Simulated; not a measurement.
# Li(100) / 5.0 Å vacuum / Li(100): how fine must the k-mesh be?, part 2 of 2

Aim: the cost and the error of coarse meshes across the current in Li(100) / 5.0 Å vacuum / Li(100).

unnamed code; plane-wave DFT, PBE, PAW files; density and current solved under bias between two reservoirs (Landauer), atoms on ideal sites.

So far. Step 4 (Transmission mesh of span 50 Å): The biased cycles converged, and the potential of a lead differs from one period to the next by at most 22 meV, within some hundredths of an eV as wanted.

## Step 5: Transmission mesh of span 90 Å

This rung takes 8×8 points for the density and 26×26 for the transmission; the ladder names a rung by the width, 90 Å, that the transmission's count times the spacing of lattice rows has to reach.

Input file input.yaml:

```yaml
crystal:
  lattice:
    - [3.51, 0.0, 0.0]
    - [0.0, 3.51, 0.0]
    - [0.0, 0.0, 64.63]
  atoms:
    - { symbol: Li, position: [0.0, 0.0, 0.1083088349] }
    - { symbol: Li, position: [0.5, 0.5, 0.1354634071] }
    - { symbol: Li, position: [0.0, 0.0, 0.1626179793] }
    - { symbol: Li, position: [0.5, 0.5, 0.1897725514] }
    - { symbol: Li, position: [0.0, 0.0, 0.2169271236] }
    - { symbol: Li, position: [0.5, 0.5, 0.2440816958] }
    - { symbol: Li, position: [0.0, 0.0, 0.271236268] }
    - { symbol: Li, position: [0.5, 0.5, 0.2983908402] }
    - { symbol: Li, position: [0.0, 0.0, 0.3255454123] }
    - { symbol: Li, position: [0.5, 0.5, 0.3526999845] }
    - { symbol: Li, position: [0.0, 0.0, 0.3798545567] }
    - { symbol: Li, position: [0.5, 0.5, 0.4070091289] }
    - { symbol: Li, position: [0.0, 0.0, 0.4341637011] }
    - { symbol: Li, position: [0.5, 0.5, 0.4613182732] }
    - { symbol: Li, position: [0.5, 0.5, 0.5386817268] }
    - { symbol: Li, position: [0.0, 0.0, 0.5658362989] }
    - { symbol: Li, position: [0.5, 0.5, 0.5929908711] }
    - { symbol: Li, position: [0.0, 0.0, 0.6201454433] }
    - { symbol: Li, position: [0.5, 0.5, 0.6473000155] }
    - { symbol: Li, position: [0.0, 0.0, 0.6744545877] }
    - { symbol: Li, position: [0.5, 0.5, 0.7016091598] }
    - { symbol: Li, position: [0.0, 0.0, 0.728763732] }
    - { symbol: Li, position: [0.5, 0.5, 0.7559183042] }
    - { symbol: Li, position: [0.0, 0.0, 0.7830728764] }
    - { symbol: Li, position: [0.5, 0.5, 0.8102274486] }
    - { symbol: Li, position: [0.0, 0.0, 0.8373820207] }
    - { symbol: Li, position: [0.5, 0.5, 0.8645365929] }
    - { symbol: Li, position: [0.0, 0.0, 0.8916911651] }
kpoints:
  mp_grid: { grid: [8, 8, 1] }
hamiltonian:
  xc: pbe
scf:
  occupations: { method: fermi_dirac, width: 0.1 }
  max_iter: 80
output:
  current_voltage:
    leads: [[6, 8], [20, 22]]
    bias: [0.5]
    kmesh: [26, 26]
    de: 0.036
    electrode_ends: [13, 14]
  write_potential: true
  write_density: true
  volumetric_format: npy
```

Run with:

```
$ dft run input.yaml --threads 8 --pin off --max-ram 14336MiB --backend cpu --events-out ev --progress --plain --runs-dir out
```

Numbers of over 12 decimals in the logs are rounded to 6 here.

Output:

```text
[...]
Crystal: 28 atoms, lattice volume = 796.248 Å³
Basis set: ecut = 420 eV, 15483 PW (Γ)
Bands: 70, of which v1, the nominal top of the filled ones, is band 42 counted from 1 (41 counted from 0)
Symmetry: 16 space group operations
[...]
k-points: 15 of 64
[...]
SCF iter   1: F=—  HF=-5730.053889 eV  |F-HF|=—  |Δ(HF+E_count)|=         —  Δρ=7.11e-4  dr2=2.87e-1  ethr=1.77e-3  ⟨swp⟩=13.6  Hψ=7263  notcnv=0  defer=60
[...]
SCF iter   6: F=-5730.050343 eV  HF=-5730.050343 eV  |F-HF|=5.74e-9  |Δ(HF+E_count)|=   8.98e-7  Δρ=1.56e-6  dr2=7.85e-8  ethr=1.19e-10  ⟨swp⟩=21.5  Hψ=5376  notcnv=0
SCF 1 converged in 6 iterations: F = -5730.050343 eV  dr2 = 7.85e-8
[...]
bias +0 V, iteration  1: dr2 1.79e-3 eV, mean Fermi level -0.0198 eV
bias +0 V, iteration  2: dr2 1.65e-5 eV, mean Fermi level -0.0185 eV
bias +0 V, iteration  3: dr2 1.18e-6 eV, mean Fermi level -0.0183 eV
bias +0 V, iteration  4: dr2 1.59e-7 eV, mean Fermi level -0.0181 eV
bias +0 V, iteration  5: dr2 5.07e-9 eV, mean Fermi level -0.0181 eV
bias +0.5 V, iteration  1: dr2 1.18e2 eV, mean Fermi level -0.0356 eV
bias +0.5 V, iteration  2: dr2 2.74e-1 eV, mean Fermi level -0.0209 eV
bias +0.5 V, iteration  3: dr2 3.25e-3 eV, mean Fermi level -0.0207 eV
bias +0.5 V, iteration  4: dr2 1.50e-4 eV, mean Fermi level -0.0206 eV
bias +0.5 V, iteration  5: dr2 2.04e-6 eV, mean Fermi level -0.0206 eV
bias +0.5 V, iteration  6: dr2 1.90e-7 eV, mean Fermi level -0.0206 eV
bias +0.5 V, iteration  7: dr2 1.12e-8 eV, mean Fermi level -0.0205 eV
transmission: 326 of 3150 steps passed
transmission: 630 of 3150 steps passed
[...]
transmission: 3150 of 3150 steps passed
[...]
SCF converged after 6 iterations
Free energy (F): -5730.050343 eV
[...]
Internal energy: -5729.629578 eV  (E = F + TS)
E sigma→0 (E₀):  -5729.839961 eV
Entropy (-TS):   -0.420765 eV (-15.027 meV/atom)
Fermi energy:    -0.019262 eV
[...]
--- Band table (eV; the first three rows and the last of 15) ---
  k-point 0: bands = [... 38 lower, -2.0834, -2.0376, -1.5793, -1.4991, -1.0314, -0.8948, -0.4516, -0.2411, ... 24 higher]
  k-point 1: bands = [... 38 lower, -1.9398, -1.8957, -1.4362, -1.3592, -0.8888, -0.7578, -0.3107, -0.1079, ... 24 higher]
  k-point 2: bands = [... 38 lower, -1.5143, -1.4753, -1.0179, -0.9510, -0.4816, -0.3695, 0.0749, 0.2459, ... 24 higher]
  k-point 14: bands = [... 38 lower, 0.6866, 0.6866, 1.0428, 1.0428, 1.0502, 1.0502, 1.5045, 1.5045, ... 24 higher]
--- Current–voltage curve ---
[...]
electrodes : end at 29.81 and 34.82 Å
  density    : 123 bands, filled at a thermal energy of 1.000e-1 eV; current at 300 K
[...]
+0.5     9.4808e-6           9.4507e-6            9.4765e-6       1.0653e-9     +0.435           1.03e-2           13.5   7
  At 0 V the conductance is 1.9140e-5 S, 1.5535e14 S/m².
```

Elapsed: 2.6 min, on 8 threads of Intel Xeon 6975P-C (Granite Rapids), shared host; peak memory 5.1 GiB; 16 min of CPU time.

This step gave:

```
free energy                               : -5730.0503 eV
energy at zero smearing                   : -5729.8400 eV
Fermi energy                              : -0.01926 eV
conductance at 0 V per cell               : 0.2470 G₀
current at 0.5 V                          : 9.48e-6 A
voltage drop at 0.5 V                     : 0.4346 V
I/V at the lowest positive bias, per cell : 0.2447 G₀
```

Cell area 12.320 Å². Table of current through one cell, I by bias:

| bias (V) | current through one cell, I (μA) |
| --- | --- |
| 0.000 | 0 |
| 0.500 | 9.48 |

Curves for up to five of the biases; the window between the two Fermi levels is ±V/2. Table of transmission per spin, zone mean by energy, zero at the mean Fermi level; read off at these points:

| energy (eV) | 0 V | 0.5 V |
| --- | --- | --- |
| -0.540 | - | 0.128 |
| -0.432 | - | 0.148 |
| -0.288 | 0.180 | 0.178 |
| -0.180 | 0.204 | 0.202 |
| -0.072 | 0.229 | 0.227 |
| 0.000 | 0.247 | 0.245 |
| 0.072 | 0.267 | 0.263 |
| 0.180 | 0.303 | 0.292 |
| 0.288 | 0.345 | 0.312 |
| 0.432 | - | 0.341 |
| 0.540 | - | 0.363 |

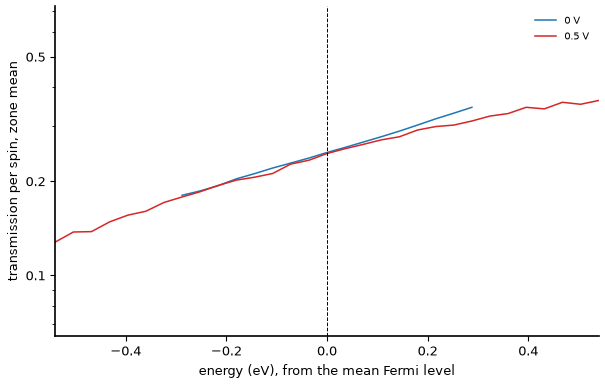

Transmission per spin, zone mean against energy.

Table of open channels of the leads at 0 V, zone mean by energy, zero at the Fermi level:

| energy (eV) | channels left | channels right |
| --- | --- | --- |
| -0.288 | 1.11 | 1.11 |
| -0.252 | 1.11 | 1.11 |
| -0.216 | 1.12 | 1.12 |
| -0.180 | 1.15 | 1.15 |
| -0.144 | 1.16 | 1.16 |
| -0.108 | 1.17 | 1.17 |
| -0.072 | 1.17 | 1.17 |
| -0.036 | 1.21 | 1.21 |
| 0.000 | 1.21 | 1.21 |
| 0.036 | 1.21 | 1.21 |
| 0.072 | 1.23 | 1.23 |
| 0.108 | 1.27 | 1.27 |
| 0.144 | 1.28 | 1.28 |
| 0.180 | 1.29 | 1.29 |
| 0.216 | 1.33 | 1.33 |
| 0.252 | 1.31 | 1.31 |
| 0.288 | 1.34 | 1.34 |

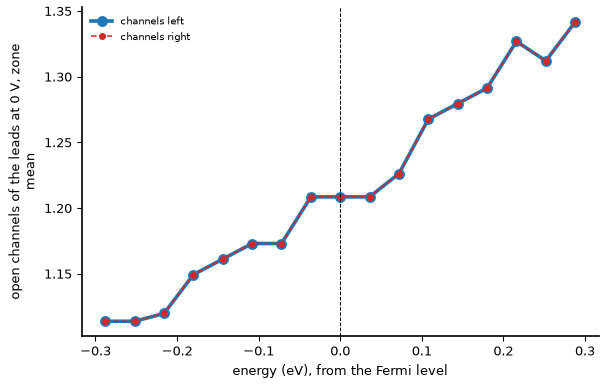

Open channels of the leads at 0 V, zone mean, plotted against energy.

Table of Hartree potential energy less that at 0 V, planar mean, 0.5 V by z:

| z (Å) | Hartree potential energy less that at 0 V, planar mean, 0.5 V (eV) |
| --- | --- |
| 5 | 0.228 |
| 10 | 0.242 |
| 15 | 0.224 |
| 20 | 0.216 |
| 25 | 0.218 |
| 30 | 0.224 |
| 35 | -0.209 |
| 40 | -0.222 |
| 45 | -0.219 |
| 50 | -0.233 |
| 55 | -0.248 |
| 60 | -0.214 |

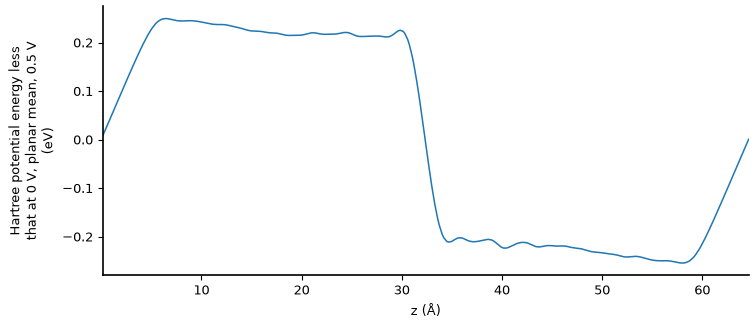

Hartree potential energy less that at 0 V, planar mean, 0.5 V, plotted against z.

The conductance at 0 V is 1.6e14 S/m², 0.024 % under the 1.6e14 S/m² of the last finished run.

## Step 6: The ladder

This step: plane-wave DFT, PBE, PAW files; density and current solved under bias between two reservoirs (Landauer), atoms on ideal sites; current against the mesh across the current.

Table of current at 0.5 V by span of the transmission's mesh:

| span of the transmission's mesh (Å) | current at 0.5 V (μA) |
| --- | --- |
| 12.0 | 9.12 |
| 25.0 | 9.51 |
| 50.0 | 9.58 |
| 90.0 | 9.48 |

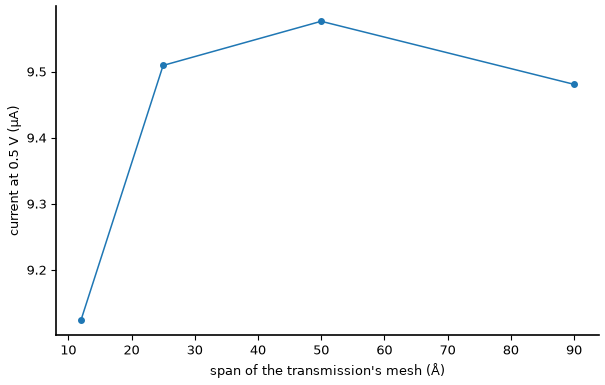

Current at 0.5 V, plotted against span of the transmission's mesh.

Conductance at 0 V against span of the transmission's mesh:

| span of the transmission's mesh (Å) | conductance at 0 V (S/m²) |
| --- | --- |
| 12.0 | 1.5e14 |
| 25.0 | 1.6e14 |
| 50.0 | 1.6e14 |
| 90.0 | 1.6e14 |

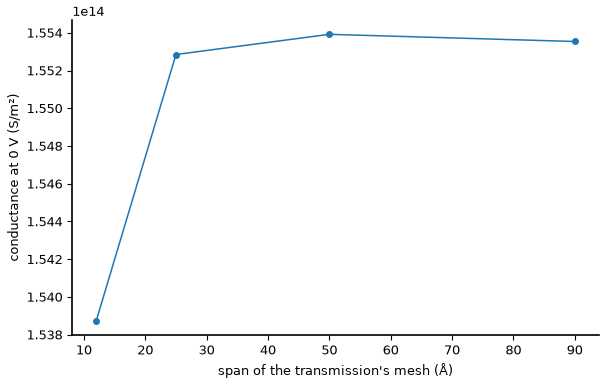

Conductance at 0 V against span of the transmission's mesh.

## Step 7: Outcome

```
current at 0.5 V, least span asked of the mesh across the current 50 Å : 9.576 µA
current at 0.5 V, least span asked of the mesh across the current 90 Å : 9.481 µA
```

**Reading.** Over the ladder the current at 0.5 V spans 5.0 %. Against the dearest finished run (2.6 min), the cheapest (16 s) is 3.8 % off in the current and the next-dearest (76 s) 1.0 %. The dearest run is a reference, not a converged limit. Both meshes change along the ladder, but the two middle rungs share the density's mesh: between them the current moves by 0.70 %, the effect of the transmission's mesh alone. On every other k-point the current of the dearest run differs by up to 0.32 % (at 0.5 V), a sign, though no proof, that the mesh serves. The drop across the junction at 0.5 V runs from 0.393 to 0.438 V, and the leads' misfit from 13 to 25 meV.

[Logs are printed without paths, hosts, clocks, repeated set-up lines and the standing remarks that a program may print on its own settings, such as how far it seeks lower states.]

[Hosts, paths, dates, database ids (printed as entryN), source tags and the programs' standing remarks are cut or masked in the printed files.]
